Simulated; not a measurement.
## Electronic structure of CH7BrSi2 (SMILES [SiH3]C[SiH2]Br) in real space

Input

```
crystal:
  periodic: [false, false, false]
  atoms:
    - {symbol: C, position_ang: [-0.319817, 0.234709, 0.424802]}
    - {symbol: Br, position_ang: [0.269378, -2.695575, -1.120234]}
    - {symbol: Si, position_ang: [1.492948, 0.714764, 0.204633]}
    - {symbol: Si, position_ang: [-0.647564, -1.591617, 0.605347]}
    - {symbol: H, position_ang: [-0.021615, -2.119921, 1.847761]}
    - {symbol: H, position_ang: [1.961574, 0.369302, -1.165755]}
    - {symbol: H, position_ang: [-0.706961, 0.722621, 1.333189]}
    - {symbol: H, position_ang: [-2.102955, -1.902822, 0.594076]}
    - {symbol: H, position_ang: [-0.901599, 0.627274, -0.421018]}
    - {symbol: H, position_ang: [1.649161, 2.184370, 0.417610]}
    - {symbol: H, position_ang: [2.331600, -0.004936, 1.208420]}
basis:
  gaussian: {orbitals: def2-TZVPD}
hamiltonian: {xc: {name: PBE0}}
output: {forces: true, orbitals: {seedname: orbitals}}
```

Run with:

```sh
dft run input.yaml --threads 2 --pin off --max-ram 4350MiB --events-out events.jsonl --progress --plain --runs-dir runs
```

Geometry: PBE0-D3(BJ)/pcseg-1.

Computed with isolated molecule in a Gaussian basis; Kohn-Sham density functional theory, functional PBE0.

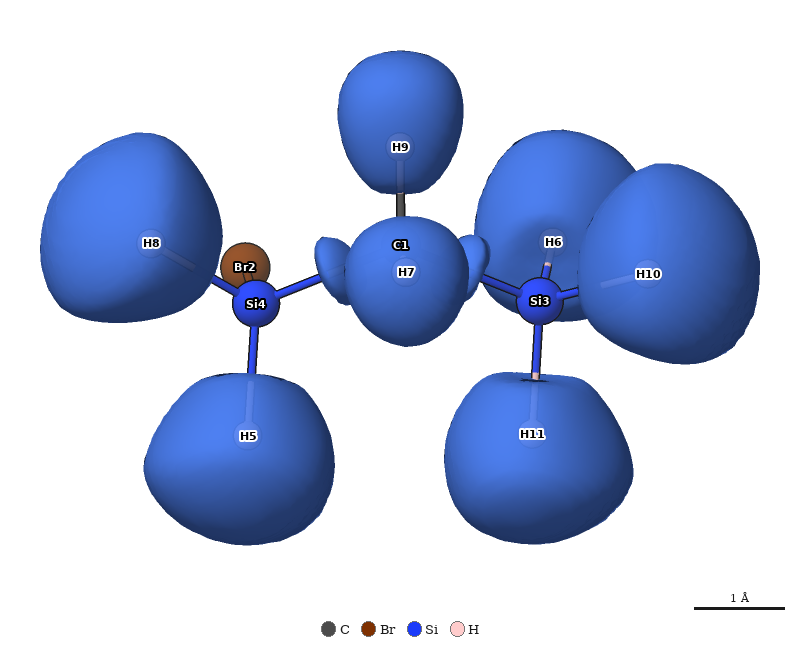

Figure 1. Isosurface of the electron localisation function at 0.9 (blue), seen from one side. Only the valence region is drawn (cores and ρ < 0.01 e/Å³ removed).

Identify the bonds, lone pairs and shells in this picture.

Answer. At this value the surface marks out two regions between bonded C–Si atoms (shared pairs) and seven regions around hydrogen nuclei.


C–Si (1.86 Å): the ELF peaks at about 0.95 between the atoms: localised, covalent bonding. Si–Br (2.24 Å): the ELF peaks at about 0.85 between the atoms; a shared but strongly polarised pair.

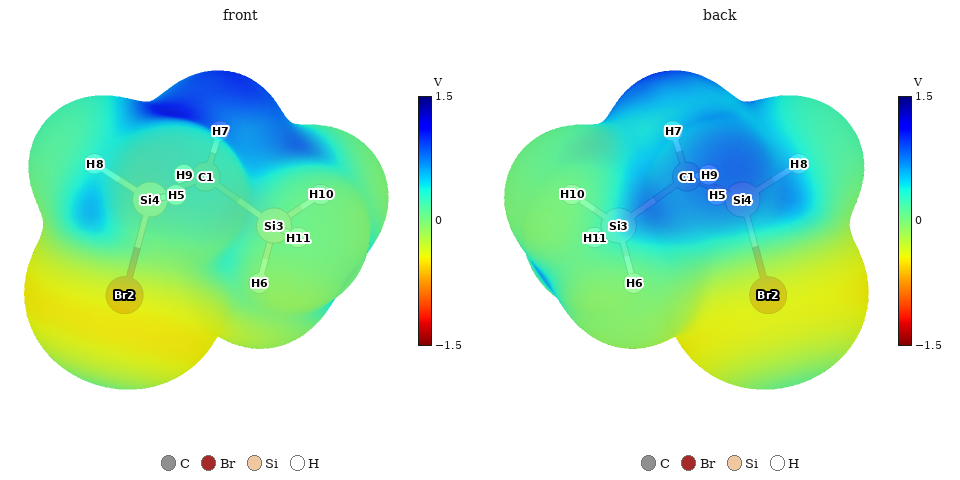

Figure 2. The molecular electrostatic potential painted on the density surface at 0.001 e/bohr³, seen from the front and from behind; the colour scale runs from red (negative) to blue (positive).

Where is the surface potential most negative and most positive?

Answer. The most negative region (about −0.5 V, or −12 kcal/mol for a unit charge) lies over Br2, the most positive (about +1.1 V, or +25 kcal/mol for a unit charge) over Si4.

How polar is the molecule by this calculation?

Answer. Its dipole moment is 2.01 D.

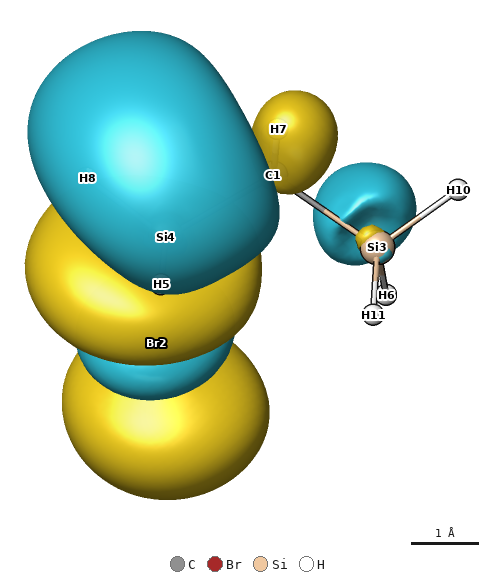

Figure 3. One frontier orbital at ±0.06 Å⁻³ᐟ² (yellow and cyan are the two phases), seen at a tilt.

Which orbital is it: HOMO or LUMO?

Answer. The LUMO, at −0.32 eV. Its weight (Hirshfeld) is mainly on Si4 (about 40 %), Br2 (about 30 %), H8 (about 5 %) and H5 (about 5 %).

Cost: the run behind this (11 atoms in its input) took 14 s on 2 threads of Arm Neoverse V1. The host was shared with other jobs. The program was a development build.
